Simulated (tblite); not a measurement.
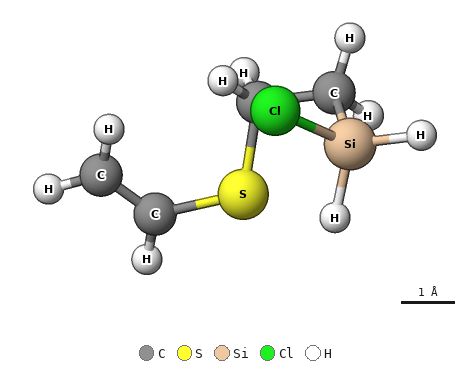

Figure 1. The input geometry (ball-and-stick view, seen at a tilt).

# Geometry relaxation, with input and output: C4H9ClSSi (part 1 of 3)

System: C4H9ClSSi, SMILES C=CSCC[SiH2]Cl.
Method: GFN2-xTB geometry optimisation, gas phase (tblite 0.8.0).

It belongs to a series of runs on one base structure; here: constitutional isomer.

**Input**
```
{"job": {"kind": "relax", "xc": "GFN2-xTB", "basis": "xTB"}, "charge": 0, "multiplicity": 1}
C      2.638900     1.342500     0.345900
C      2.423300     0.235700    -0.380800
S      0.839100    -0.571800    -0.468700
C     -0.160600    -0.319200     1.010900
C     -1.472500    -1.048200     0.809400
Si    -2.284500    -0.282900    -0.694700
Cl    -2.339600     1.783100    -0.341800
H      1.827300     1.816600     0.906300
H      3.624400     1.785200     0.374500
H      3.243200    -0.242900    -0.929200
H     -0.326500     0.768300     1.232900
H      0.386200    -0.730800     1.912300
H     -1.308100    -2.119400     0.563400
H     -2.122300    -1.045700     1.693600
H     -1.361800    -0.523800    -1.826500
H     -3.614000    -0.837800    -0.951500
```

The first line tells a small driver script what to run in tblite; the rest is the geometry in Å.

Machine: 1 CPU thread, shared host.

Command:
```bash
OMP_NUM_THREADS=1 python <driver script> task.json out
```

**Output**
```
step      E/eV     max force
  0    -616.79363    2.197
  1    -616.93348    0.897
  2    -616.98618    0.780
  3    -617.01773    0.593
  4    -617.04772    0.425
  5    -617.07164    0.418
  6    -617.10194    0.468
  7    -617.12187    0.345
  8    -617.13758    0.292
  9    -617.14790    0.256
 10    -617.15804    0.258
 11    -617.16782    0.280
 12    -617.17722    0.255
 13    -617.18611    0.267
 14    -617.19426    0.209
 15    -617.20114    0.170
 16    -617.20650    0.175
 17    -617.21123    0.184
 18    -617.21679    0.180
 19    -617.22316    0.219
 20    -617.22912    0.201
 21    -617.23404    0.175
 22    -617.23787    0.169
 23    -617.24055    0.139
 24    -617.24225    0.094
 25    -617.24333    0.074
 26    -617.24420    0.077
 27    -617.24499    0.070
 28    -617.24564    0.060
 29    -617.24622    0.062
 30    -617.24695    0.090
 31    -617.24798    0.111
 32    -617.24923    0.102
 33    -617.25041    0.076
 34    -617.25136    0.069
 35    -617.25221    0.088
 36    -617.25307    0.089
 37    -617.25381    0.052
 38    -617.25429    0.048
 39    -617.25462    0.043
 40    -617.25496    0.051
 41    -617.25529    0.041
 42    -617.25560    0.059
 43    -617.25593    0.064
 44    -617.25638    0.052
 45    -617.25696    0.060
 46    -617.25755    0.051
 47    -617.25802    0.050
 48    -617.25839    0.042
 49    -617.25880    0.058
 50    -617.25924    0.051
 51    -617.25958    0.047
 52    -617.25984    0.044
 53    -617.26013    0.048
 54    -617.26056    0.075
 55    -617.26108    0.077
 56    -617.26155    0.054
 57    -617.26193    0.049
 58    -617.26230    0.054
 59    -617.26292    0.083
 60    -617.26364    0.077
 61    -617.26413    0.047
 62    -617.26441    0.037
 63    -617.26469    0.047
 64    -617.26514    0.078
 65    -617.26576    0.089
 66    -617.26637    0.056
 67    -617.26688    0.054
 68    -617.26726    0.051
 69    -617.26772    0.073
 70    -617.26805    0.058
 71    -617.26825    0.030
 72    -617.26837    0.028
 73    -617.26853    0.034
 74    -617.26873    0.040
 75    -617.26892    0.032
 76    -617.26902    0.023
 77    -617.26908    0.024
 78    -617.26915    0.024
 79    -617.26925    0.029
 80    -617.26937    0.051
 81    -617.26953    0.046
 82    -617.26967    0.038
 83    -617.26978    0.025
 84    -617.26988    0.025
 85    -617.26998    0.026
 86    -617.27012    0.029
 87    -617.27026    0.028
 88    -617.27039    0.027
 89    -617.27051    0.031
 90    -617.27066    0.034
 91    -617.27084    0.032
 92    -617.27104    0.031
 93    -617.27118    0.022
 94    -617.27125    0.019
 95    -617.27130    0.023
 96    -617.27136    0.021
 97    -617.27145    0.025
 98    -617.27154    0.024
 99    -617.27162    0.017
100    -617.27167    0.014
101    -617.27171    0.014
102    -617.27176    0.017
103    -617.27185    0.033
104    -617.27199    0.042
105    -617.27217    0.041
106    -617.27231    0.020
107    -617.27238    0.016
108    -617.27243    0.024
109    -617.27252    0.034
110    -617.27265    0.043
111    -617.27281    0.030
112    -617.27291    0.023
113    -617.27296    0.019
114    -617.27300    0.018
115    -617.27306    0.027
116    -617.27314    0.019
117    -617.27322    0.024
118    -617.27327    0.018
119    -617.27331    0.026
120    -617.27334    0.019
121    -617.27337    0.011
122    -617.27338    0.004
```

**Trajectory as extended XYZ (Å, eV, eV/Å), 30 of the 123 frames kept, from step=0 to step=122**
```
16
Properties=species:S:1:pos:R:3:forces:R:3 step=0 energy=-616.79363
C     2.6389    1.3425    0.3459   -0.3860  -0.6790  -0.3780
C     2.4233    0.2357   -0.3808    0.0450   0.8420   1.0470
S     0.8391   -0.5718   -0.4687    0.8960  -0.4320  -0.6900
C    -0.1606   -0.3192    1.0109    0.5170   0.4430   2.0890
C    -1.4725   -1.0482    0.8094   -0.1570  -0.6820  -0.0970
Si   -2.2845   -0.2829   -0.6947   -0.2190   0.9630  -0.8760
Cl   -2.3396    1.7831   -0.3418   -0.1110  -0.9400  -0.2090
H     1.8273    1.8166    0.9063    0.5550  -0.1780  -0.2570
H     3.6244    1.7852    0.3745   -0.2420   0.0290   0.0860
H     3.2432   -0.2429   -0.9292   -0.7680   0.0950   0.1250
H    -0.3265    0.7683    1.2329    0.0910  -0.8090  -0.4040
H     0.3862   -0.7308    1.9123   -0.2720   0.2750  -0.8740
H    -1.3081   -2.1194    0.5634    0.1820   0.5560   0.2890
H    -2.1223   -1.0457    1.6936    0.4050   0.2100  -0.0400
H    -1.3618   -0.5238   -1.8265   -0.5750   0.1510   0.0930
H    -3.6140   -0.8378   -0.9515    0.0390   0.1560   0.0950
16
Properties=species:S:1:pos:R:3:forces:R:3 step=4 energy=-617.04772
C     2.6364    1.3410    0.3479   -0.0200   0.1840   0.2030
C     2.4131    0.2411   -0.3378   -0.0660  -0.1530   0.0300
S     0.8870   -0.6049   -0.4748   -0.1400  -0.3090   0.2560
C    -0.1531   -0.3277    1.0503    0.3540  -0.0130  -0.1370
C    -1.4691   -1.0419    0.7953   -0.0300  -0.0930  -0.0670
Si   -2.2953   -0.2391   -0.7278    0.0020  -0.3990   0.1040
Cl   -2.3533    1.7234   -0.3592   -0.1420   0.2510  -0.0340
H     1.8524    1.8153    0.9021   -0.0740   0.1470   0.1930
H     3.6085    1.7898    0.3813    0.1230   0.1030   0.0040
H     3.1848   -0.2363   -0.9216   -0.0860  -0.0700  -0.0680
H    -0.3201    0.7390    1.2098    0.1250  -0.0530  -0.1100
H     0.4006   -0.7338    1.8990    0.0110  -0.0420  -0.0740
H    -1.2848   -2.0987    0.5817    0.0800   0.1110   0.0260
H    -2.0950   -1.0270    1.6924    0.1090   0.1770  -0.0550
H    -1.4058   -0.5105   -1.8387   -0.1580   0.0610  -0.3150
H    -3.6137   -0.8208   -0.9438   -0.0900   0.0970   0.0450
16
Properties=species:S:1:pos:R:3:forces:R:3 step=8 energy=-617.13758
C     2.6293    1.3536    0.3791   -0.0860  -0.1190   0.0140
C     2.3922    0.2340   -0.2867    0.0410   0.0920  -0.1090
S     0.9157   -0.6978   -0.4280    0.2080   0.0010  -0.0870
C    -0.1106   -0.3482    1.0330   -0.1080   0.0300   0.0730
C    -1.4448   -1.0316    0.7821    0.0810  -0.0500   0.0740
Si   -2.2988   -0.2687   -0.7378    0.0100   0.1170  -0.0620
Cl   -2.3980    1.7165   -0.3846   -0.0520   0.0130  -0.0300
H     1.8589    1.8473    0.9466    0.0530  -0.0320   0.1200
H     3.6087    1.8112    0.3855   -0.1890  -0.0820  -0.0750
H     3.1202   -0.2421   -0.9257    0.1990   0.0860   0.0710
H    -0.2781    0.7169    1.1657    0.2390   0.1570  -0.0600
H     0.4247   -0.7537    1.8918   -0.0690   0.0070   0.0850
H    -1.2479   -2.0829    0.5992   -0.0820  -0.2220  -0.0130
H    -2.0532   -0.9710    1.6836   -0.0670   0.0470   0.0260
H    -1.4823   -0.4853   -1.9221   -0.0820   0.0010  -0.1050
H    -3.6436   -0.7892   -0.9256   -0.0960  -0.0460   0.0780
16
Properties=species:S:1:pos:R:3:forces:R:3 step=13 energy=-617.18611
C     2.6021    1.3419    0.4053    0.0350   0.0930   0.0050
C     2.3913    0.2402   -0.2918    0.0470  -0.0960   0.0350
S     0.9688   -0.7579   -0.4112   -0.0900  -0.1150   0.0100
C    -0.0899   -0.3560    1.0271    0.0870  -0.0330   0.0090
C    -1.4316   -1.0351    0.7735    0.0170   0.1000  -0.0280
Si   -2.3065   -0.2673   -0.7537   -0.0110  -0.1130   0.0290
Cl   -2.4381    1.7147   -0.4088    0.0100   0.0520   0.0040
H     1.8695    1.8441    1.0119   -0.0890  -0.1660   0.0300
H     3.5678    1.8086    0.3652    0.1040   0.1000  -0.0030
H     3.1558   -0.2090   -0.9087    0.0940   0.1320  -0.0170
H    -0.1838    0.7313    1.1182   -0.0240  -0.2160  -0.0670
H     0.4156   -0.7562    1.9141   -0.1000   0.0830  -0.0980
H    -1.2566   -2.1077    0.6173   -0.0830   0.2510   0.0370
H    -2.0443   -0.9324    1.6750    0.0030  -0.0300  -0.1070
H    -1.5573   -0.4695   -1.9924   -0.0560  -0.0070   0.0900
H    -3.6704   -0.7806   -0.8849    0.0550  -0.0350   0.0710
16
Properties=species:S:1:pos:R:3:forces:R:3 step=17 energy=-617.21123
C     2.5927    1.3411    0.4167    0.0220  -0.0620   0.0100
C     2.4013    0.2323   -0.2803    0.0750   0.0170   0.0430
S     1.0042   -0.8155   -0.3990    0.1820   0.0100   0.0260
C    -0.0680   -0.3730    1.0120   -0.0180   0.0120  -0.0710
C    -1.4240   -1.0111    0.7603   -0.0320  -0.0140   0.0240
Si   -2.3166   -0.2721   -0.7576   -0.0460   0.1090   0.0230
Cl   -2.4606    1.7141   -0.4257    0.0270   0.0450   0.0040
H     1.8610    1.8021    1.0578   -0.0140  -0.0950  -0.0230
H     3.5525    1.8277    0.3535   -0.0850   0.0680   0.0460
H     3.1939   -0.1588   -0.9016   -0.0520  -0.0200  -0.0750
H    -0.1303    0.7093    1.0716   -0.0750   0.1160  -0.0560
H     0.3991   -0.7485    1.9218    0.0510  -0.0780   0.0300
H    -1.2768   -2.0818    0.6334    0.0010  -0.0980  -0.1120
H    -2.0411   -0.9081    1.6532   -0.0460   0.1340   0.0720
H    -1.6169   -0.4626   -2.0193    0.0570  -0.0510   0.0110
H    -3.6780   -0.7862   -0.8406   -0.0470  -0.0940   0.0490
16
Properties=species:S:1:pos:R:3:forces:R:3 step=21 energy=-617.23404
C     2.5929    1.3316    0.4344   -0.0100  -0.0250   0.0630
C     2.4368    0.2218   -0.2650    0.0080   0.0020  -0.1100
S     1.0738   -0.8664   -0.3785   -0.0810  -0.0040   0.1370
C    -0.0512   -0.3821    0.9905   -0.0420   0.0100   0.0070
C    -1.4248   -0.9938    0.7532   -0.0230  -0.0090  -0.1110
Si   -2.3389   -0.2560   -0.7548   -0.0460  -0.0230  -0.0330
Cl   -2.4694    1.7346   -0.4371    0.0000  -0.0220  -0.0190
H     1.8432    1.7297    1.0921   -0.0070   0.0280   0.0680
H     3.5211    1.8717    0.3587   -0.0640   0.0630   0.0590
H     3.2201   -0.1187   -0.9223    0.0250  -0.1000  -0.0850
H    -0.1095    0.7060    1.0136    0.0280  -0.0380   0.0020
H     0.3895   -0.7534    1.9201    0.0210   0.0710  -0.0710
H    -1.3029   -2.0697    0.6166   -0.0470   0.0110   0.0360
H    -2.0457   -0.8530    1.6460    0.1690  -0.0060  -0.0460
H    -1.6507   -0.4732   -2.0251   -0.0070  -0.0030   0.0950
H    -3.6920   -0.8201   -0.7862    0.0780   0.0460   0.0080
16
Properties=species:S:1:pos:R:3:forces:R:3 step=25 energy=-617.24333
C     2.5889    1.3211    0.4516   -0.0150  -0.0120  -0.0250
C     2.4489    0.2198   -0.2683   -0.0320   0.0040   0.0040
S     1.1026   -0.8983   -0.3513    0.0320  -0.0010  -0.0670
C    -0.0456   -0.3861    0.9786    0.0490   0.0080  -0.0400
C    -1.4217   -0.9863    0.7359    0.0420   0.0040   0.0220
Si   -2.3523   -0.2514   -0.7584    0.0270   0.0040   0.0290
Cl   -2.4792    1.7385   -0.4488   -0.0070   0.0050  -0.0150
H     1.8383    1.7026    1.1221    0.0200  -0.0620   0.0090
H     3.4934    1.9001    0.3701   -0.0340   0.0000   0.0270
H     3.2268   -0.1146   -0.9407   -0.0530   0.0040   0.0150
H    -0.0894    0.7010    0.9843   -0.0080   0.0280   0.0030
H     0.3888   -0.7459    1.9130   -0.0270   0.0460   0.0420
H    -1.3186   -2.0651    0.6166   -0.0120  -0.0100   0.0020
H    -2.0200   -0.8251    1.6367    0.0130  -0.0200   0.0230
H    -1.6738   -0.4761   -2.0259    0.0390  -0.0150  -0.0120
H    -3.6949   -0.8253   -0.7594   -0.0330   0.0180  -0.0150
16
Properties=species:S:1:pos:R:3:forces:R:3 step=29 energy=-617.24622
C     2.5845    1.3157    0.4535   -0.0150   0.0030   0.0200
C     2.4486    0.2190   -0.2725    0.0050  -0.0080  -0.0020
S     1.1128   -0.9068   -0.3546   -0.0510  -0.0010   0.0150
C    -0.0368   -0.3846    0.9697   -0.0310   0.0060   0.0340
C    -1.4147   -0.9838    0.7342   -0.0260  -0.0070   0.0150
Si   -2.3525   -0.2500   -0.7553    0.0000  -0.0080  -0.0190
Cl   -2.4820    1.7416   -0.4554   -0.0020  -0.0070  -0.0120
H     1.8370    1.6778    1.1353   -0.0420  -0.0270   0.0360
H     3.4780    1.9104    0.3798    0.0160  -0.0190  -0.0130
H     3.2226   -0.1125   -0.9477    0.0130   0.0240  -0.0360
H    -0.0857    0.7036    0.9741    0.0090  -0.0050  -0.0510
H     0.3833   -0.7310    1.9164    0.0390   0.0110  -0.0120
H    -1.3268   -2.0645    0.6163    0.0520   0.0040  -0.0020
H    -2.0071   -0.8215    1.6384    0.0030   0.0050   0.0290
H    -1.6703   -0.4816   -2.0219    0.0120  -0.0050   0.0140
H    -3.6986   -0.8227   -0.7542    0.0180   0.0350  -0.0140
16
Properties=species:S:1:pos:R:3:forces:R:3 step=34 energy=-617.25136
C     2.5700    1.3026    0.4618    0.0090  -0.0620   0.0290
C     2.4412    0.2161   -0.2823   -0.0300   0.0010  -0.0140
S     1.1006   -0.9083   -0.3619    0.0440  -0.0080   0.0170
C    -0.0367   -0.3750    0.9676    0.0230   0.0200  -0.0420
C    -1.4120   -0.9843    0.7451    0.0170   0.0200   0.0050
Si   -2.3440   -0.2511   -0.7517    0.0030   0.0000   0.0300
Cl   -2.4830    1.7424   -0.4710    0.0240   0.0070  -0.0020
H     1.8210    1.6255    1.1643    0.0460   0.0200  -0.0160
H     3.4580    1.9089    0.3932   -0.0510  -0.0360   0.0090
H     3.2079   -0.1005   -0.9748   -0.0290   0.0480   0.0010
H    -0.0873    0.7120    0.9412   -0.0230   0.0270   0.0030
H     0.3953   -0.6969    1.9178    0.0170  -0.0040  -0.0310
H    -1.3099   -2.0630    0.6165    0.0060   0.0160   0.0410
H    -1.9881   -0.8258    1.6602   -0.0560  -0.0280  -0.0270
H    -1.6421   -0.4960   -2.0047    0.0020  -0.0040   0.0040
H    -3.6983   -0.7976   -0.7650   -0.0020  -0.0190  -0.0070
16
Properties=species:S:1:pos:R:3:forces:R:3 step=38 energy=-617.25429
C     2.5611    1.2820    0.4786   -0.0030   0.0230  -0.0010
C     2.4347    0.2127   -0.2885   -0.0050  -0.0030   0.0060
S     1.1109   -0.9263   -0.3574   -0.0250  -0.0310  -0.0270
C    -0.0300   -0.3670    0.9575   -0.0050   0.0030  -0.0020
C    -1.4062   -0.9779    0.7495   -0.0130  -0.0140  -0.0160
Si   -2.3422   -0.2514   -0.7469   -0.0180   0.0040  -0.0200
Cl   -2.4820    1.7453   -0.4844    0.0320  -0.0030   0.0060
H     1.8182    1.5905    1.1907    0.0000   0.0080   0.0440
H     3.4322    1.9070    0.4021    0.0430   0.0030   0.0040
H     3.1984   -0.0749   -0.9946   -0.0130   0.0030  -0.0280
H    -0.0827    0.7193    0.9102    0.0020   0.0180   0.0150
H     0.4053   -0.6762    1.9099    0.0030   0.0250   0.0050
H    -1.3010   -2.0560    0.6269   -0.0010  -0.0240   0.0130
H    -1.9861   -0.8239    1.6632   -0.0060   0.0170  -0.0130
H    -1.6380   -0.5047   -1.9980   -0.0060  -0.0020   0.0130
H    -3.7003   -0.7898   -0.7628    0.0160  -0.0260   0.0020
16
Properties=species:S:1:pos:R:3:forces:R:3 step=42 energy=-617.25560
C     2.5597    1.2792    0.4800    0.0060   0.0000  -0.0010
C     2.4270    0.2132   -0.2922   -0.0040   0.0200  -0.0040
S     1.0986   -0.9229   -0.3656    0.0020   0.0560   0.0180
C    -0.0343   -0.3605    0.9564   -0.0110  -0.0080   0.0060
C    -1.4078   -0.9813    0.7519    0.0050   0.0040   0.0080
Si   -2.3402   -0.2521   -0.7460    0.0150  -0.0170   0.0070
Cl   -2.4677    1.7451   -0.4832    0.0180  -0.0080   0.0060
H     1.8212    1.5889    1.1985    0.0340  -0.0170   0.0050
H     3.4376    1.8980    0.4065   -0.0080  -0.0210   0.0000
H     3.1859   -0.0708   -1.0063   -0.0240   0.0090   0.0030
H    -0.0921    0.7271    0.9131    0.0020  -0.0270  -0.0230
H     0.4110   -0.6640    1.9063   -0.0180   0.0000   0.0020
H    -1.2944   -2.0598    0.6332   -0.0130   0.0110  -0.0030
H    -1.9914   -0.8293    1.6635    0.0070   0.0210  -0.0020
H    -1.6248   -0.5093   -1.9878    0.0000  -0.0030  -0.0300
H    -3.6958   -0.7925   -0.7720   -0.0110  -0.0210   0.0070
16
Properties=species:S:1:pos:R:3:forces:R:3 step=46 energy=-617.25755
C     2.5559    1.2717    0.4927    0.0360  -0.0220   0.0270
C     2.4173    0.2186   -0.2954   -0.0080   0.0110  -0.0220
S     1.0998   -0.9266   -0.3648   -0.0110  -0.0070  -0.0140
C    -0.0347   -0.3570    0.9497    0.0350   0.0130  -0.0100
C    -1.4062   -0.9790    0.7519   -0.0210   0.0110   0.0000
Si   -2.3397   -0.2587   -0.7480   -0.0170  -0.0230  -0.0370
Cl   -2.4470    1.7417   -0.4882   -0.0060  -0.0330  -0.0030
H     1.8360    1.5604    1.2376    0.0190  -0.0080  -0.0030
H     3.4325    1.8895    0.4139    0.0120   0.0320   0.0010
H     3.1636   -0.0451   -1.0295    0.0000   0.0070  -0.0050
H    -0.0869    0.7283    0.8858   -0.0360   0.0360  -0.0030
H     0.4112   -0.6414    1.9038   -0.0090  -0.0360   0.0330
H    -1.2950   -2.0585    0.6457   -0.0150  -0.0020   0.0010
H    -1.9907   -0.8116    1.6591   -0.0050   0.0000   0.0380
H    -1.6279   -0.5170   -1.9932   -0.0180  -0.0060  -0.0070
H    -3.6961   -0.8066   -0.7651    0.0440   0.0260   0.0020
16
Properties=species:S:1:pos:R:3:forces:R:3 step=50 energy=-617.25924
C     2.5631    1.2616    0.5053    0.0070  -0.0020  -0.0080
C     2.4075    0.2266   -0.3036    0.0240  -0.0020   0.0070
S     1.0926   -0.9219   -0.3700    0.0040   0.0060   0.0020
C    -0.0354   -0.3500    0.9467   -0.0490   0.0010   0.0150
C    -1.4081   -0.9761    0.7554    0.0100  -0.0030   0.0140
Si   -2.3364   -0.2683   -0.7536    0.0380   0.0140   0.0250
Cl   -2.4294    1.7313   -0.4913   -0.0230   0.0030  -0.0150
H     1.8532    1.5373    1.2639    0.0070  -0.0080   0.0180
H     3.4343    1.8870    0.4209    0.0100   0.0040   0.0010
H     3.1436   -0.0262   -1.0506    0.0170   0.0090  -0.0310
H    -0.0965    0.7354    0.8700    0.0020  -0.0090   0.0430
H     0.4082   -0.6297    1.9055   -0.0070   0.0070  -0.0360
H    -1.2982   -2.0567    0.6554   -0.0020   0.0070   0.0180
H    -1.9905   -0.8018    1.6642    0.0040  -0.0040  -0.0130
H    -1.6265   -0.5267   -1.9977   -0.0010  -0.0230  -0.0310
H    -3.6892   -0.8128   -0.7646   -0.0390  -0.0020  -0.0090
16
Properties=species:S:1:pos:R:3:forces:R:3 step=55 energy=-617.26108
C     2.5760    1.2548    0.5139    0.0110   0.0080   0.0020
C     2.4075    0.2341   -0.3105   -0.0130   0.0040  -0.0100
S     1.0843   -0.9068   -0.3753   -0.0080   0.0100  -0.0030
C    -0.0453   -0.3424    0.9473    0.0590   0.0020   0.0010
C    -1.4127   -0.9756    0.7610   -0.0050   0.0010  -0.0250
Si   -2.3290   -0.2780   -0.7591   -0.0610  -0.0280  -0.0370
Cl   -2.4210    1.7216   -0.4994   -0.0190   0.0130  -0.0260
H     1.8796    1.5169    1.2906    0.0110  -0.0230  -0.0030
H     3.4455    1.8821    0.4261    0.0120   0.0030   0.0030
H     3.1283   -0.0041   -1.0788   -0.0150   0.0070   0.0170
H    -0.1098    0.7427    0.8805   -0.0030   0.0180   0.0060
H     0.4041   -0.6226    1.9002    0.0280  -0.0270   0.0460
H    -1.3012   -2.0563    0.6739    0.0130  -0.0150  -0.0030
H    -1.9967   -0.7950    1.6668   -0.0150   0.0160  -0.0080
H    -1.6291   -0.5449   -2.0113   -0.0180  -0.0080   0.0480
H    -3.6881   -0.8176   -0.7698    0.0240   0.0190  -0.0070
```

Time and hardware: the GFN2-xTB geometry optimisation behind this (16 atoms in its input) took 1.1 s of wall time on one thread of Arm Neoverse V1, with a peak memory of 0.18 GiB. The machine was shared with other jobs.
